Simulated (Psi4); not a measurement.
# A workflow on CH2BCl2F (SMILES FB(Cl)CCl)

We compute a structure relaxation (singlet CH2BCl2F, B3LYP/def2-SVPD), then a single-point energy (doublet CH2BCl2F+, UB3LYP/def2-SVPD), then a geometry optimisation (doublet CH2BCl2F+, UB3LYP/def2-SVPD), then the energy (doublet CH2BCl2F−, UB3LYP/def2-SVPD), then a structure relaxation (doublet CH2BCl2F−, UB3LYP/def2-SVPD) of CH2BCl2F. 

The calculation is run with Psi4 1.11.

## Step 1: The molecule

The species is CH2BCl2F (7 atoms), meant as a singlet with charge 0. As SMILES, `FB(Cl)CCl`. The coordinates come from a PBE0-D4/def2-TZVP relaxation. This is one conformer, not always the lowest. The run starts from this shape.

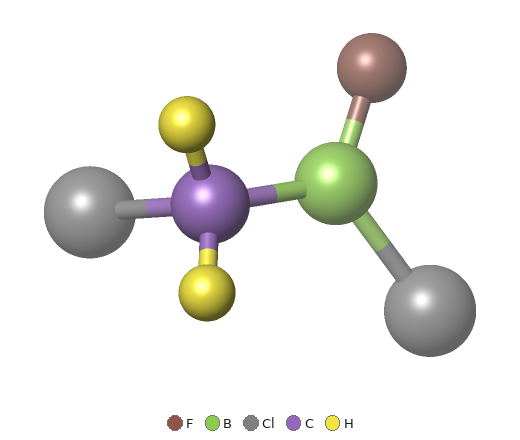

Viewed from a chosen angle; fluorine brown, boron green, chlorine grey, carbon purple, hydrogen yellow.

## Step 2: A structure relaxation at B3LYP/def2-SVPD (density fitting) (run 1)

Input file calc.dat:

```
memory 1.6 GB

molecule geom {
  0 1
  F      1.449400    -0.768200     1.018700
  B      0.354900    -0.746900     0.290100
  Cl    -0.248500    -2.263700    -0.333500
  C     -0.356700     0.616100    -0.021200
  Cl     0.484700     1.203800    -1.493400
  H     -0.209600     1.364300     0.756900
  H     -1.413000     0.526600    -0.263300
  symmetry c1
}

set {
  reference rks
}

optimize('b3lyp/def2-SVPD')
```

Started as:

```
psi4 calc.dat calc.out -n 1
```

calc.out:

```text
[...]
  Running in c1 symmetry.
[...]
  Nuclear repulsion =  251.699498113820709
[...]
  Multiplicity = 1
[...]
  Nalpha       = 28
  Nbeta        = 28
[...]
    Number of basis functions: 133
[...]
   @DF-RKS iter   1: -1083.95948303353725   -7.17627e-02   4.77523e-03 DIIS/ADIIS
[...]
   @DF-RKS iter   8: -1084.14925394815032   -1.36424e-12   3.32915e-09 DIIS
[...]
  @DF-RKS Final Energy: -1084.14925394815032
   => Energetics <=
    Nuclear Repulsion Energy =            248.0322087833269791
    One-Electron Energy =               -1988.4025324307810934
    Two-Electron Energy =                 718.4389184200956606
    DFT Exchange-Correlation Energy =     -62.2178487207918280
    Empirical Dispersion Energy =           0.0000000000000000
    VV10 Nonlocal Energy =                  0.0000000000000000
    Total Energy =                      -1084.1492539481503172
[...]
  -Total Gradient:
     Atom            X                  Y                   Z
    ------   -----------------  -----------------  -----------------
       1       -0.000011010355     0.000030292969     0.000063121271
       2        0.000051873278    -0.000096217153    -0.000056459094
       3       -0.000057540816    -0.000010439610     0.000006983686
       4       -0.000074958304     0.000056725121     0.000090787418
       5        0.000080782133    -0.000046646310    -0.000040910101
       6       -0.000045668579     0.000035205872     0.000016004134
       7       -0.000047770231     0.000010880171    -0.000022013243
[...]
```

On the terminal:

```text
Optimizer: Optimization complete!
```

Run time: 87 s. Hardware: 1 thread of Intel Xeon Platinum 8259CL at 2.50GHz (Skylake/Cascade Lake), shared host; peak memory 0.87 GiB.

The path in brief:

```
step  energy from the first frame kept (eV)  largest force (eV/Å)
   0                                 0.0000                0.6689
   1                                -0.0193                0.1840
   2                                -0.0015                0.6473
   3                                -0.0211                0.0305
   4                                -0.0213                0.0265
   5                                -0.0214                0.0493
   6                                -0.0214                0.0270
   7                                -0.0214                0.0067
```

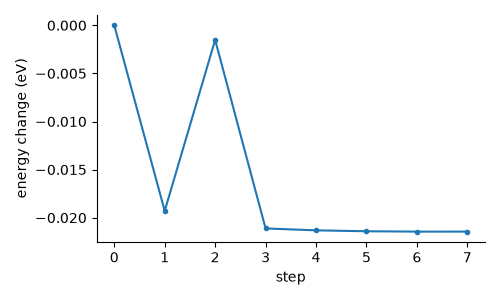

Energy along the run.

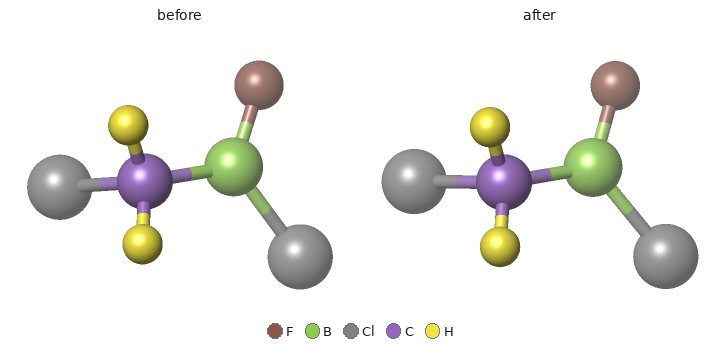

Before and after, at one scale.

After the run. Bond lengths: F1–B2 1.323 Å, B2–Cl3 1.765 Å, B2–C4 1.575 Å, C4–Cl5 1.827 Å, C4–H6 1.098 Å, C4–H7 1.095 Å. Angles: F1–B2–Cl3 117.7°, F1–B2–C4 119.9°, Cl3–B2–C4 122.4°, B2–C4–Cl5 105.1°, B2–C4–H6 112.7°, B2–C4–H7 114.7°, Cl5–C4–H6 106.7°, Cl5–C4–H7 106.9°, H6–C4–H7 110.2°.

## Step 3: The doublet cation: the energy at UB3LYP/def2-SVPD (density fitting) (run 2)

Input file ch2bcl2f.inp:

```
memory 1.6 GB

molecule geom {
  1 2
  F
  B 1 r2
  Cl 2 r3 1 a3
  C 2 r4 1 a4 3 d4
  Cl 4 r5 2 a5 1 d5
  H 4 r6 2 a6 1 d6
  H 4 r7 6 a7 2 d7

  r2 = 1.323045
  r3 = 1.764724
  a3 = 117.67064
  r4 = 1.574716
  a4 = 119.92878
  d4 = -179.92936
  r5 = 1.826907
  a5 = 105.09336
  d5 = 79.12259
  r6 = 1.097549
  a6 = 112.65492
  d6 = -36.64338
  r7 = 1.094526
  a7 = 110.1864
  d7 = 129.48134
  symmetry c1
}

set {
  basis def2-SVPD
  reference uks
}

energy_value = energy('b3lyp')
```

Started as:

```
psi4 -i ch2bcl2f.inp -o ch2bcl2f.out -n 1
```

ch2bcl2f.out:

```text
[...]
  Running in c1 symmetry.
[...]
  Nuclear repulsion =  248.032271774827706
[...]
  Multiplicity = 2
[...]
  Nalpha       = 28
  Nbeta        = 27
[...]
    Number of basis functions: 133
[...]
   @DF-UKS iter   1: -1083.52599979281376    2.91203e-01   4.84419e-03 DIIS/ADIIS
[...]
   @DF-UKS iter  17: -1083.74446321891332   -1.93415e-08   3.45031e-07 DIIS
[...]
   @S^2 Observed:                7.535577951E-01
[...]
  @DF-UKS Final Energy: -1083.74446321891332
   => Energetics <=
    Nuclear Repulsion Energy =            248.0322717748277057
    One-Electron Energy =               -1975.0852257838896548
    Two-Electron Energy =                 705.2309813845844246
    DFT Exchange-Correlation Energy =     -61.9224905944358284
    Empirical Dispersion Energy =           0.0000000000000000
    VV10 Nonlocal Energy =                  0.0000000000000000
    Total Energy =                      -1083.7444632189133245
[...]
 Multipole Moments:
 ------------------------------------------------------------------------------------
     Multipole            Electronic (a.u.)      Nuclear  (a.u.)        Total (a.u.)
 ------------------------------------------------------------------------------------
 L = 1.  Multiply by 2.5417464519 to convert [e a0] to [Debye]
 Dipole X            :         -1.1659972            1.4391045            0.2731073
 Dipole Y            :         -2.4312568            3.3995703            0.9683134
 Dipole Z            :         -1.6434281            2.4887458            0.8453176
 Magnitude           :                                                    1.3140702
[...]
```

It took 24 s on 1 thread of Intel Xeon Platinum 8259CL at 2.50GHz (Skylake/Cascade Lake), shared host; peak memory 0.79 GiB.

## Step 4: The doublet cation: a structure relaxation at UB3LYP/def2-SVPD (density fitting) (run 3)

Input file input.dat:

```
memory 1600 MB

molecule molecule1 {
  1 2
  F
  B 1 1.323045
  Cl 2 1.764724 1 117.67064
  C 2 1.574716 1 119.92878 3 -179.92936
  Cl 4 1.826907 2 105.09336 1 79.12259
  H 4 1.097549 2 112.65492 1 -36.64338
  H 4 1.094526 6 110.1864 2 129.48134
  symmetry c1
}

set basis def2-SVPD
set reference uks
set geom_maxiter 50

e, wfn = optimize('b3lyp', return_wfn=True)
```

Started as:

```
psi4 -n 1 input.dat output.dat
```

output.dat:

```text
[...]
  Running in c1 symmetry.
[...]
  Nuclear repulsion =  248.032271774827706
[...]
  Multiplicity = 2
[...]
  Nalpha       = 28
  Nbeta        = 27
[...]
    Number of basis functions: 133
[...]
   @DF-UKS iter   1: -1083.52599979281376    2.91203e-01   4.84419e-03 DIIS/ADIIS
[...]
   @DF-UKS iter   9: -1083.75764181524505   -1.88720e-11   7.10226e-09 DIIS
[...]
   @S^2 Observed:                7.528145763E-01
[...]
  @DF-UKS Final Energy: -1083.75764181524505
   => Energetics <=
    Nuclear Repulsion Energy =            249.3428444877142454
    One-Electron Energy =               -1977.6211683543874642
    Two-Electron Energy =                 706.4628048564486562
    DFT Exchange-Correlation Energy =     -61.9421228050204888
    Empirical Dispersion Energy =           0.0000000000000000
    VV10 Nonlocal Energy =                  0.0000000000000000
    Total Energy =                      -1083.7576418152450515
[...]
  -Total Gradient:
     Atom            X                  Y                   Z
    ------   -----------------  -----------------  -----------------
       1       -0.000024332715    -0.000048662962     0.000036467222
       2        0.000015956821     0.000020043747    -0.000034898391
       3       -0.000001361747    -0.000024357766     0.000037600712
       4        0.000018138731     0.000046729697     0.000033722056
       5        0.000008907319    -0.000013700650     0.000009235264
       6       -0.000009908117    -0.000003695891    -0.000014556827
       7       -0.000000335253    -0.000024403533     0.000000720171
[...]
```

On the terminal:

```text
Optimizer: Optimization complete!
```

Run time: 4.6 min. Hardware: 1 thread of Intel Xeon Platinum 8259CL at 2.50GHz (Skylake/Cascade Lake), shared host; peak memory 0.88 GiB.

Step by step:

```
step  energy from the first frame kept (eV)  largest force (eV/Å)
   0                                 0.0000                2.8796
   1                                -0.1888                1.6675
   2                                -0.3083                0.6472
   3                                -0.2407                1.1723
   4                                -0.3322                0.4835
   5                                -0.3504                0.1141
   6                                -0.3550                0.0549
   7                                -0.3573                0.0956
   8                                -0.3581                0.0776
   9                                -0.3586                0.0244
  10                                -0.3586                0.0104
  11                                -0.3586                0.0034
```

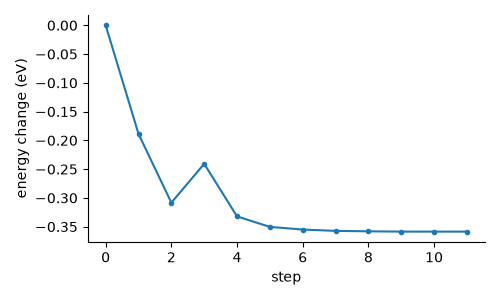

Energy along the run.

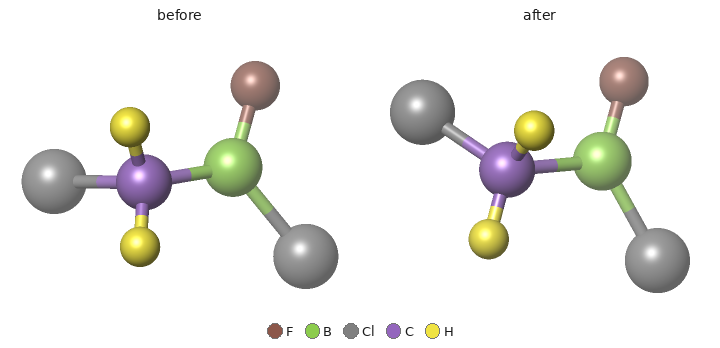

Before and after, at one scale.

After the run. Bond lengths: F1–B2 1.289 Å, B2–Cl3 1.710 Å, B2–C4 1.716 Å, C4–Cl5 1.716 Å, C4–H6 1.112 Å, C4–H7 1.094 Å. Angles: F1–B2–Cl3 129.2°, F1–B2–C4 116.4°, Cl3–B2–C4 114.3°, B2–C4–Cl5 108.2°, B2–C4–H6 95.4°, B2–C4–H7 113.1°, Cl5–C4–H6 111.2°, Cl5–C4–H7 112.5°, H6–C4–H7 115.2°.

## Step 5: The doublet anion: the energy at UB3LYP/def2-SVPD (density fitting) (run 4)

Input file job.in:

```
memory 1.6 GB

molecule molecule1 {
  -1 2
  F      1.496505    -0.778228     0.917311
  B      0.351835    -0.770627     0.253894
  Cl    -0.312045    -2.325224    -0.252803
  C     -0.366484     0.595586    -0.057892
  Cl     0.528652     1.287147    -1.492488
  H     -0.264092     1.322829     0.757735
  H     -1.416694     0.503371    -0.352073
  symmetry c1
}

set reference uks

e_tot, wfn = energy('b3lyp/def2-SVPD', return_wfn=True)
```

Started as:

```
psi4 -n 1 job.in job.out
```

job.out:

```text
[...]
  Running in c1 symmetry.
[...]
  Nuclear repulsion =  248.032243417556685
[...]
  Multiplicity = 2
[...]
  Nalpha       = 29
  Nbeta        = 28
[...]
    Number of basis functions: 133
[...]
   @DF-UKS iter   1: -1083.81452139098815    2.68020e-03   5.88286e-03 ADIIS/DIIS
[...]
   @DF-UKS iter  11: -1084.14558078777645   -2.71793e-08   4.54999e-07 DIIS
[...]
   @S^2 Observed:                7.525410847E-01
[...]
  @DF-UKS Final Energy: -1084.14558078777645
   => Energetics <=
    Nuclear Repulsion Energy =            248.0322434175566855
    One-Electron Energy =               -2000.2798501476625006
    Two-Electron Energy =                 730.5510958050430190
    DFT Exchange-Correlation Energy =     -62.4490698627136922
    Empirical Dispersion Energy =           0.0000000000000000
    VV10 Nonlocal Energy =                  0.0000000000000000
    Total Energy =                      -1084.1455807877764528
[...]
 Multipole Moments:
 ------------------------------------------------------------------------------------
     Multipole            Electronic (a.u.)      Nuclear  (a.u.)        Total (a.u.)
 ------------------------------------------------------------------------------------
 L = 1.  Multiply by 2.5417464519 to convert [e a0] to [Debye]
 Dipole X            :          2.6866244           -2.9718759           -0.2852514
 Dipole Y            :         -3.6226961            3.3089219           -0.3137742
 Dipole Z            :          0.1713844            0.2023523            0.3737367
 Magnitude           :                                                    0.5652449
[...]
```

Run time: 18 s. Hardware: 1 thread of Intel Xeon Platinum 8259CL at 2.50GHz (Skylake/Cascade Lake), shared host; peak memory 0.79 GiB.

## Step 6: The doublet anion: a structure relaxation at UB3LYP/def2-SVPD (density fitting) (run 5)

Input file ch2bcl2f.py:

```python
import psi4

psi4.set_memory('1600 MB')
psi4.set_num_threads(1)
psi4.set_output_file('output.dat', False)

mol = psi4.geometry("""
-1 2
F      1.496505    -0.778228     0.917311
B      0.351835    -0.770627     0.253894
Cl    -0.312045    -2.325224    -0.252803
C     -0.366484     0.595586    -0.057892
Cl     0.528652     1.287147    -1.492488
H     -0.264092     1.322829     0.757735
H     -1.416694     0.503371    -0.352073
symmetry c1
""")

psi4.set_options({
    'basis': 'def2-SVPD',
    'reference': 'uks',
    'geom_maxiter': 50,
})

e, wfn = psi4.optimize("b3lyp", return_wfn=True)
print(f'total energy {e:.8f} hartree = {e * 27.211386:.5f} eV')
print(mol.to_string(dtype='xyz', units='Angstrom'))
```

Started as:

```
python ch2bcl2f.py
```

output.dat:

```text
[...]
  Running in c1 symmetry.
[...]
  Nuclear repulsion =  248.032243417556685
[...]
  Multiplicity = 2
[...]
  Nalpha       = 29
  Nbeta        = 28
[...]
    Number of basis functions: 133
[...]
   @DF-UKS iter   1: -1083.81452139098815    2.68020e-03   5.88286e-03 DIIS/ADIIS
[...]
   @DF-UKS iter   9: -1084.21665206375337   -4.32010e-12   4.21427e-09 DIIS
[...]
   @S^2 Observed:                7.535914290E-01
[...]
  @DF-UKS Final Energy: -1084.21665206375337
   => Energetics <=
    Nuclear Repulsion Energy =            251.4555250599320857
    One-Electron Energy =               -2007.9196212194212876
    Two-Electron Energy =                 734.6388656545015010
    DFT Exchange-Correlation Energy =     -62.3914215587656500
    Empirical Dispersion Energy =           0.0000000000000000
    VV10 Nonlocal Energy =                  0.0000000000000000
    Total Energy =                      -1084.2166520637533722
[...]
  -Total Gradient:
     Atom            X                  Y                   Z
    ------   -----------------  -----------------  -----------------
       1       -0.000041682527     0.000034487366     0.000028714811
       2       -0.000038321385    -0.000001188324    -0.000003351677
       3       -0.000022889547     0.000025651115     0.000010739869
       4       -0.000040131005     0.000001657768     0.000060391933
       5       -0.000027163740     0.000024903912     0.000012181081
       6       -0.000032739744     0.000036346033    -0.000002253084
       7       -0.000014464674     0.000021003580    -0.000016501999
[...]
```

The script printed:

```text
Optimizer: Optimization complete!
total energy -1084.21665206 hartree = -29503.03783 eV
7
-1 2 BCCl2FH2
F                     1.092725456179     0.135797271118     1.252465388808
B                    -0.023277020140     0.236168904875     0.430087839575
Cl                   -0.656026907217    -1.585026126158     0.059902002855
C                    -1.195686169677     1.106003785459     1.005233750565
Cl                    0.573736634331     0.974600180500    -1.291231994241
H                    -1.114696796056     1.612332239916     1.974057211139
H                    -2.137796810843     1.259061656384     0.472380637324
```

It took 13 min on 1 thread of Intel Xeon Platinum 8259CL at 2.50GHz (Skylake/Cascade Lake), shared host; peak memory 0.92 GiB.

Step by step:

| step | energy from the first frame kept (eV) | largest force (eV/Å) |
| --- | --- | --- |
| 0 | 0.0000 | 3.8246 |
| 2 | -1.0697 | 2.0414 |
| 4 | -1.4423 | 1.6598 |
| 6 | -1.5604 | 0.3293 |
| 8 | -1.5776 | 0.2479 |
| 10 | -1.5876 | 0.2509 |
| 12 | -1.5926 | 0.0269 |
| 14 | -1.5955 | 0.0463 |
| 16 | 0.5886 | 7.6265 |
| 18 | -1.7514 | 1.4725 |
| 20 | -1.8988 | 0.5251 |
| 22 | -1.8617 | 0.8070 |
| 24 | -1.8763 | 0.4971 |
| 26 | -1.9216 | 0.1458 |
| 28 | -1.9271 | 0.0608 |
| 30 | -1.9303 | 0.0461 |
| 32 | -1.9324 | 0.0476 |
| 34 | -1.9336 | 0.0281 |
| 36 | -1.9339 | 0.0094 |
| 38 | -1.9339 | 0.0037 |

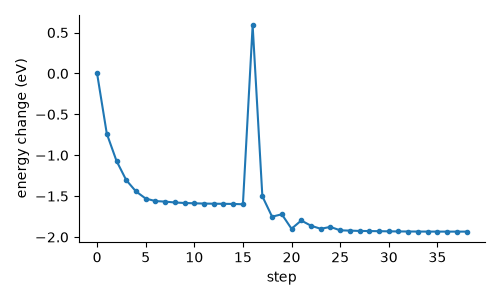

Energy along the run.

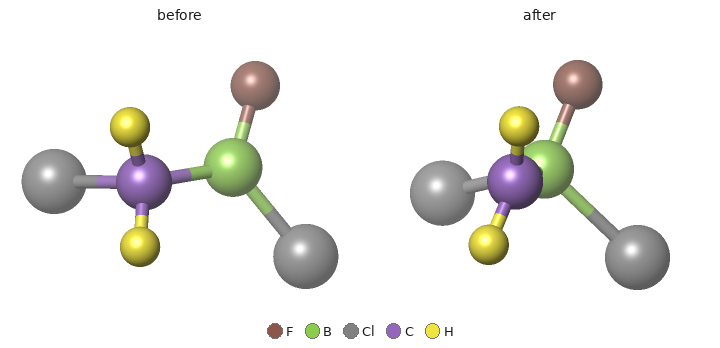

Before and after, at one scale.

After the run. Bond lengths: F1–B2 1.390 Å, B2–Cl3 1.963 Å, B2–C4 1.569 Å, B2–Cl5 1.966 Å, C4–H6 1.096 Å, C4–H7 1.093 Å. Angles: F1–B2–Cl3 107.7°, F1–B2–C4 115.0°, F1–B2–Cl5 107.5°, Cl3–B2–C4 110.0°, Cl3–B2–Cl5 106.3°, C4–B2–Cl5 109.9°, B2–C4–H6 121.7°, B2–C4–H7 122.9°, H6–C4–H7 115.5°.

## Step 7: What came out

| quantity | value |
| --- | --- |
| run 1, B3LYP/def2-SVPD: total energy at the end | -1084.14925 Eh |
| run 1, B3LYP/def2-SVPD: dipole moment | 1.86 D |
| run 1, B3LYP/def2-SVPD: HOMO energy | -8.56 eV |
| run 1, B3LYP/def2-SVPD: LUMO energy | -1.95 eV |
| run 1, B3LYP/def2-SVPD: HOMO–LUMO gap | 6.61 eV |
| doublet cation, run 2: total energy | -1083.74446 Eh |
| doublet cation, run 2: HOMO energy (highest over α and β) | -14.88 eV |
| doublet cation, run 2: LUMO energy (lowest over α and β) | -13.42 eV |
| doublet cation, run 2: ⟨S²⟩ | 0.754 |
| doublet cation, run 3: total energy at the end | -1083.75764 Eh |
| doublet cation, run 3: HOMO energy (highest over α and β) | -14.89 eV |
| doublet cation, run 3: LUMO energy (lowest over α and β) | -12.53 eV |
| doublet cation, run 3: ⟨S²⟩ | 0.753 |
| doublet anion, run 4: total energy | -1084.14558 Eh |
| doublet anion, run 4: HOMO energy (highest over α and β) | 2.11 eV |
| doublet anion, run 4: LUMO energy (lowest over α and β) | 3.76 eV |
| doublet anion, run 4: ⟨S²⟩ | 0.753 |
| doublet anion, run 5: total energy at the end | -1084.21665 Eh |
| doublet anion, run 5: HOMO energy (highest over α and β) | -1.66 eV |
| doublet anion, run 5: LUMO energy (lowest over α and β) | 2.11 eV |
| doublet anion, run 5: ⟨S²⟩ | 0.754 |
| adiabatic electron affinity (to the doublet anion, no zero-point term) | 1.834 eV |
| adiabatic ionisation energy (to the doublet cation, no zero-point term) | 10.656 eV |

The adiabatic electron affinity (to the doublet anion, no zero-point term) is 1.83 eV (42 kcal/mol). The second species lost a bond as it relaxed, so this leads to another structure. The adiabatic ionisation energy (to the doublet cation, no zero-point term) is 10.66 eV (246 kcal/mol). The optimisation (run 1, B3LYP/def2-SVPD) took 8 steps and changed the energy by -0.021 eV. The optimisation (doublet cation, run 3) took 12 steps and changed the energy by -0.359 eV. The HOMO (doublet anion, run 4) lies at positive energy, 2.11 eV; only total energies tell whether the electron is bound.
